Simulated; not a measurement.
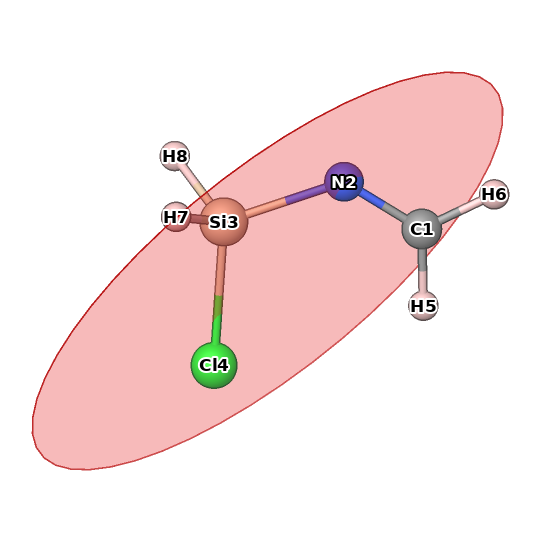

A disc through the centre of mass is drawn in. Distant atoms are faded towards the background colour. The geometry was computed by an optimisation with PBE-D4/def2-SVP. No frequency run is at hand to confirm it as a minimum.

Is the plane of the disc a mirror plane of the structure?

Answer. No. The point group is Cs, with 1 mirror plane, and this plane isn't one of its mirror planes.

The run behind this (8 atoms in its input) took 24 s (wall time) on 2 threads of Arm Neoverse V1. The host was shared, and the program was a development build.
